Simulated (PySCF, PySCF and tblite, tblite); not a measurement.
# C7H8FN: conformers and averaged spectra

Which conformers does C7H8FN (`NCc1ccccc1F`) populate, and what do their averaged NMR parameters look like?

Programs: PySCF 2.14.0 with density-fitted response routines of our own, and tblite 0.8.0. All values are computed, except where a source is named. Atoms count from 0 throughout.

## (1) The starting structure

17 atoms, charge 0, multiplicity 1; geometry from: MMFF94s geometry.

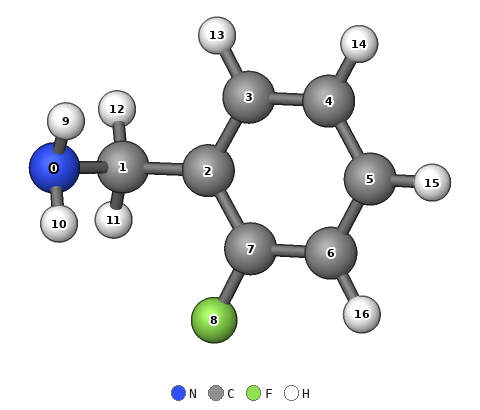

The starting geometry (nitrogen blue, carbon grey, fluorine green, hydrogen white), atoms numbered.

## (2) GFN2-xTB relaxation, conformer 1

Job settings and geometry (Å):

```
{"job": {"xc": "GFN2-xTB", "basis": "xTB", "kind": "relax"}, "charge": 0, "multiplicity": 1}
N      2.629700    -0.292800     0.601000
C      1.844600     0.008400    -0.610900
C      0.381600     0.021400    -0.320700
C     -0.373300    -1.156500    -0.318200
C     -1.743800    -1.140300    -0.027900
C     -2.387100     0.071300     0.229900
C     -1.649900     1.261200     0.224300
C     -0.279700     1.231000    -0.042100
F      0.404200     2.375600    -0.034800
H      2.267100    -1.149800     1.027400
H      2.442600     0.445100     1.283300
H      2.173200     0.958600    -1.019100
H      2.064400    -0.749500    -1.355200
H      0.116600    -2.117000    -0.518100
H     -2.315100    -2.056700    -0.028300
H     -3.450500     0.091200     0.458100
H     -2.131600     2.210800     0.441200
```

On the command line:

```bash
> OMP_NUM_THREADS=1 python ens_run.py task.json out
```

The driver reads the study from task.json and runs its stages one after another.

The log of the run:

```text
step      E/eV     max force
  0    -726.39688    1.526
  1    -726.44494    0.409
  2    -726.45950    0.339
  3    -726.46927    0.201
  4    -726.47222    0.114
  5    -726.47380    0.108
  6    -726.47477    0.084
  7    -726.47570    0.078
  8    -726.47633    0.052
  9    -726.47674    0.050
 10    -726.47706    0.049
 11    -726.47745    0.048
 12    -726.47788    0.049
 13    -726.47822    0.040
 14    -726.47841    0.029
 15    -726.47841    0.029
 16    -726.47847    0.020
 17    -726.47860    0.023
 18    -726.47864    0.019
 19    -726.47870    0.017
 20    -726.47875    0.021
 21    -726.47882    0.024
 22    -726.47887    0.017
 23    -726.47891    0.016
 24    -726.47894    0.013
 25    -726.47896    0.012
 26    -726.47898    0.011
 27    -726.47900    0.013
 28    -726.47902    0.011
 29    -726.47903    0.009
 30    -726.47904    0.008
 31    -726.47905    0.008
 32    -726.47906    0.009
 33    -726.47907    0.008
 34    -726.47908    0.009
 35    -726.47909    0.007
 36    -726.47909    0.006
 37    -726.47910    0.006
 38    -726.47911    0.008
 39    -726.47912    0.011
 40    -726.47913    0.012
 41    -726.47915    0.011
 42    -726.47917    0.011
 43    -726.47920    0.014
 44    -726.47923    0.015
 45    -726.47927    0.023
 46    -726.47933    0.025
 47    -726.47938    0.020
 48    -726.47943    0.016
 49    -726.47947    0.014
 50    -726.47951    0.018
 51    -726.47954    0.019
 52    -726.47957    0.014
 53    -726.47960    0.014
 54    -726.47963    0.013
 55    -726.47966    0.014
 56    -726.47969    0.018
 57    -726.47973    0.017
 58    -726.47977    0.014
 59    -726.47981    0.014
 60    -726.47984    0.017
 61    -726.47989    0.020
 62    -726.47995    0.022
 63    -726.48002    0.019
 64    -726.48009    0.019
 65    -726.48017    0.020
 66    -726.48026    0.026
 67    -726.48038    0.031
 68    -726.48048    0.025
 69    -726.48055    0.034
 70    -726.48062    0.019
 71    -726.48068    0.017
 72    -726.48076    0.017
 73    -726.48083    0.018
 74    -726.48088    0.021
 75    -726.48094    0.022
 76    -726.48101    0.022
 77    -726.48110    0.028
 78    -726.48118    0.029
 79    -726.48126    0.027
 80    -726.48132    0.016
 81    -726.48138    0.018
 82    -726.48143    0.024
 83    -726.48148    0.023
 84    -726.48151    0.016
 85    -726.48154    0.011
 86    -726.48156    0.012
 87    -726.48158    0.013
 88    -726.48159    0.014
 89    -726.48161    0.012
 90    -726.48164    0.015
 91    -726.48167    0.018
 92    -726.48172    0.019
 93    -726.48176    0.020
 94    -726.48181    0.017
 95    -726.48185    0.011
 96    -726.48187    0.013
 97    -726.48189    0.014
 98    -726.48191    0.013
 99    -726.48192    0.009
100    -726.48194    0.006
101    -726.48194    0.006
102    -726.48194    0.004
103    -726.48195    0.003
```

It took 0.43 s on 1 thread of Intel Xeon 6975P-C, shared host.

The energy fell by 0.085 eV, and the atoms moved 0.19 Å (root mean square).

GFN2-xTB relaxation, conformer 2:

Job settings and geometry (Å):

```
{"job": {"xc": "GFN2-xTB", "basis": "xTB", "kind": "relax"}, "charge": 0, "multiplicity": 1}
N      2.581200    -0.765500    -0.011300
C      1.747500     0.343000     0.483200
C      0.301200     0.150200     0.184800
C     -0.358600    -1.061200     0.404900
C     -1.724200    -1.213900     0.157600
C     -2.464700    -0.134000    -0.340200
C     -1.830200     1.093400    -0.561800
C     -0.463600     1.230100    -0.289500
F      0.113000     2.414200    -0.502700
H      2.469800    -0.801800    -1.020100
H      3.549100    -0.550800     0.167600
H      1.869600     0.412500     1.580900
H      2.121100     1.272100     0.065300
H      0.209300    -1.917800     0.796700
H     -2.213400    -2.159100     0.331000
H     -3.524000    -0.244500    -0.528700
H     -2.390100     1.945000    -0.927500
```

The log of the run:

```text
step      E/eV     max force
  0    -726.33438    1.579
  1    -726.38675    0.399
  2    -726.39910    0.321
  3    -726.41109    0.226
  4    -726.41555    0.186
  5    -726.41979    0.151
  6    -726.42275    0.183
  7    -726.42543    0.146
  8    -726.42703    0.077
  9    -726.42786    0.066
 10    -726.42837    0.058
 11    -726.42894    0.064
 12    -726.42976    0.080
 13    -726.43081    0.090
 14    -726.43193    0.088
 15    -726.43304    0.085
 16    -726.43418    0.102
 17    -726.43529    0.081
 18    -726.43601    0.055
 19    -726.43628    0.039
 20    -726.43628    0.039
 21    -726.43634    0.029
 22    -726.43652    0.025
 23    -726.43657    0.023
 24    -726.43666    0.019
 25    -726.43673    0.025
 26    -726.43682    0.026
 27    -726.43691    0.026
 28    -726.43699    0.026
 29    -726.43706    0.021
 30    -726.43713    0.017
 31    -726.43720    0.025
 32    -726.43728    0.030
 33    -726.43738    0.024
 34    -726.43748    0.029
 35    -726.43759    0.026
 36    -726.43768    0.021
 37    -726.43775    0.023
 38    -726.43782    0.018
 39    -726.43788    0.018
 40    -726.43794    0.018
 41    -726.43799    0.020
 42    -726.43804    0.022
 43    -726.43811    0.023
 44    -726.43819    0.021
 45    -726.43828    0.024
 46    -726.43836    0.022
 47    -726.43844    0.021
 48    -726.43852    0.025
 49    -726.43862    0.026
 50    -726.43874    0.029
 51    -726.43888    0.026
 52    -726.43904    0.035
 53    -726.43921    0.032
 54    -726.43937    0.028
 55    -726.43951    0.031
 56    -726.43966    0.035
 57    -726.43982    0.040
 58    -726.44003    0.043
 59    -726.44030    0.042
 60    -726.44056    0.037
 61    -726.44079    0.030
 62    -726.44097    0.032
 63    -726.44113    0.031
 64    -726.44128    0.047
 65    -726.44146    0.044
 66    -726.44166    0.038
 67    -726.44193    0.034
 68    -726.44206    0.032
 69    -726.44225    0.029
 70    -726.44235    0.030
 71    -726.44248    0.029
 72    -726.44266    0.031
 73    -726.44291    0.039
 74    -726.44315    0.035
 75    -726.44328    0.036
 76    -726.44339    0.032
 77    -726.44350    0.028
 78    -726.44371    0.027
 79    -726.44384    0.028
 80    -726.44400    0.023
 81    -726.44409    0.019
 82    -726.44414    0.013
 83    -726.44417    0.012
 84    -726.44420    0.012
 85    -726.44424    0.016
 86    -726.44427    0.018
 87    -726.44432    0.017
 88    -726.44436    0.015
 89    -726.44439    0.013
 90    -726.44441    0.012
 91    -726.44444    0.012
 92    -726.44448    0.015
 93    -726.44452    0.015
 94    -726.44456    0.014
 95    -726.44458    0.016
 96    -726.44461    0.015
 97    -726.44465    0.011
 98    -726.44468    0.014
 99    -726.44470    0.012
100    -726.44472    0.008
101    -726.44473    0.007
102    -726.44474    0.006
103    -726.44475    0.005
104    -726.44476    0.006
105    -726.44476    0.004
106    -726.44476    0.003
```

It took 0.47 s on 1 thread of Intel Xeon 6975P-C, shared host.

The energy fell by 0.110 eV, and the atoms moved 0.21 Å (root mean square).

## (3) GFN2-xTB relaxation, conformer 3

Job settings and geometry (Å):

```
{"job": {"xc": "GFN2-xTB", "basis": "xTB", "kind": "relax"}, "charge": 0, "multiplicity": 1}
N      2.561000     0.524600    -0.497800
C      1.765800    -0.137700     0.527100
C      0.306100    -0.087800     0.251300
C     -0.270600    -0.858100    -0.780400
C     -1.642200    -0.805300    -1.028800
C     -2.467100     0.037800    -0.289300
C     -1.910800     0.821100     0.724800
C     -0.538200     0.756900     0.991800
F     -0.039700     1.501100     1.980200
H      2.400600     0.062600    -1.385900
H      3.539200     0.430800    -0.281200
H      2.077900    -1.194000     0.616900
H      1.987600     0.319700     1.515800
H      0.360400    -1.527400    -1.369200
H     -2.071600    -1.403000    -1.828000
H     -3.530500     0.089000    -0.481800
H     -2.535100     1.481600     1.324700
```

The log of the run:

```text
step      E/eV     max force
  0    -726.29989    1.489
  1    -726.35020    0.458
  2    -726.36277    0.317
  3    -726.37545    0.167
  4    -726.37786    0.127
  5    -726.37990    0.106
  6    -726.38150    0.103
  7    -726.38294    0.084
  8    -726.38365    0.057
  9    -726.38402    0.049
 10    -726.38426    0.037
 11    -726.38426    0.037
 12    -726.38437    0.033
 13    -726.38456    0.029
 14    -726.38465    0.029
 15    -726.38477    0.027
 16    -726.38490    0.029
 17    -726.38508    0.032
 18    -726.38529    0.042
 19    -726.38553    0.041
 20    -726.38576    0.042
 21    -726.38596    0.045
 22    -726.38612    0.030
 23    -726.38624    0.026
 24    -726.38631    0.019
 25    -726.38638    0.022
 26    -726.38646    0.031
 27    -726.38658    0.032
 28    -726.38670    0.033
 29    -726.38678    0.025
 30    -726.38683    0.018
 31    -726.38686    0.017
 32    -726.38692    0.023
 33    -726.38698    0.023
 34    -726.38704    0.017
 35    -726.38708    0.017
 36    -726.38711    0.016
 37    -726.38713    0.014
 38    -726.38716    0.011
 39    -726.38718    0.010
 40    -726.38719    0.010
 41    -726.38721    0.009
 42    -726.38721    0.006
 43    -726.38722    0.006
 44    -726.38722    0.005
 45    -726.38723    0.005
 46    -726.38723    0.005
 47    -726.38723    0.004
 48    -726.38724    0.005
 49    -726.38724    0.006
 50    -726.38725    0.006
 51    -726.38725    0.005
 52    -726.38725    0.005
 53    -726.38726    0.007
 54    -726.38727    0.009
 55    -726.38728    0.009
 56    -726.38728    0.008
 57    -726.38729    0.008
 58    -726.38730    0.008
 59    -726.38731    0.011
 60    -726.38732    0.010
 61    -726.38733    0.008
 62    -726.38735    0.010
 63    -726.38736    0.014
 64    -726.38738    0.015
 65    -726.38740    0.011
 66    -726.38741    0.011
 67    -726.38743    0.010
 68    -726.38744    0.012
 69    -726.38746    0.011
 70    -726.38747    0.008
 71    -726.38748    0.008
 72    -726.38749    0.009
 73    -726.38750    0.011
 74    -726.38751    0.009
 75    -726.38752    0.006
 76    -726.38752    0.005
 77    -726.38753    0.005
 78    -726.38753    0.005
 79    -726.38754    0.006
 80    -726.38754    0.006
 81    -726.38755    0.008
 82    -726.38756    0.008
 83    -726.38757    0.007
 84    -726.38757    0.008
 85    -726.38759    0.009
 86    -726.38760    0.011
 87    -726.38763    0.014
 88    -726.38765    0.012
 89    -726.38767    0.009
 90    -726.38768    0.010
 91    -726.38770    0.007
 92    -726.38771    0.007
 93    -726.38771    0.005
 94    -726.38771    0.004
```

Run time: 0.38 s. Hardware: 1 thread of Intel Xeon 6975P-C, shared host.

Gain 0.088 eV; displacement 0.08 Å root mean square.

(Part 1 of 3 ends here.)
